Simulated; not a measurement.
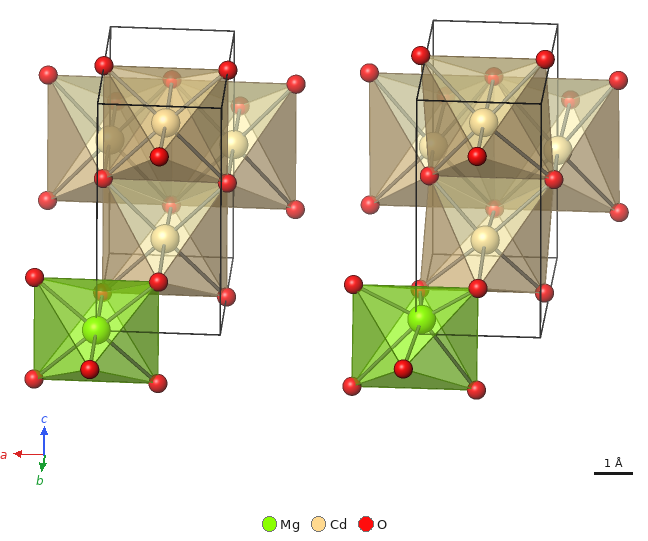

Two geometries of crystalline MgCd3O4 (a generated structure, set up in P1) (coarse preliminary run), drawn at one scale. One is the start of a relaxation, the other its converged end. The picture is a polyhedral view of the cell of the calculation, seen from a free direction.

Theory: DFT PBE, scalar-relativistic, plane waves, PAW. Settings: plane-wave cutoff 420 eV; k-point mesh 6 × 6 × 4; occupations gaussian; smearing width 0.2 eV; no spin polarisation; cell and atoms relaxed; force threshold 0.025 eV/Å; at most 60 steps.

Question: Which of the two is the end point?

Answer: The left one is the relaxed one. The Mg atom moves most relative to the cell: 0.39 Å along [2 2 −3]. Largest moves by element: Mg 0.39 Å, Cd 0.24 Å, O 0.20 Å. The drawn cell changes as follows: a 3.287 → 3.274 Å (−0.4 %), b 4.689 → 4.671 Å (−0.4 %), c 6.795 → 6.642 Å (−2.3 %), α 91.8° → 90.0°, β 89.6° → 90.0°, γ 87.6° → 90.0°; the volume changes by −2.9 %. Some distances before and after: Cd–Mg 2.816 → 3.321 Å, Mg–O 2.647 → 2.211 Å, Mg–O 1.830 → 2.211 Å, Cd–O 2.568 → 2.334 Å. Among the angles between lasting bonds that change: O–Mg–O 155.4° → 178.6°, O–Mg–O 113.8° → 95.6°, Mg–O–Mg 113.8° → 95.6°. The space group (tolerance 0.01 Å) goes from P1 (No. 1) to Pmm2 (No. 25). After 6 accepted moves (8 points after the start) the energy has fallen by 178 meV per atom. Largest force component: 3.4 eV/Å at the start, 0.0046 eV/Å at the end. Pressure: 3.14 GPa at the start and 0.00 GPa at the end. At 2 points the geometry stayed and the basis and grid were re-selected for the new cell (energy shift of 0.7 meV per atom at most each time).

Time and hardware: the PBE cell relaxation behind this (8 atoms in its input) took 5.4 min (wall time) on one thread of AMD EPYC 7R43 (Zen 3), with a peak memory of 0.64 GiB. Command: `dft run input.yaml --threads 1 --pin off --max-ram 2560MiB --backend cpu --events-out ev --progress --plain --runs-dir out`. The host was shared with other jobs. The program was a development build.
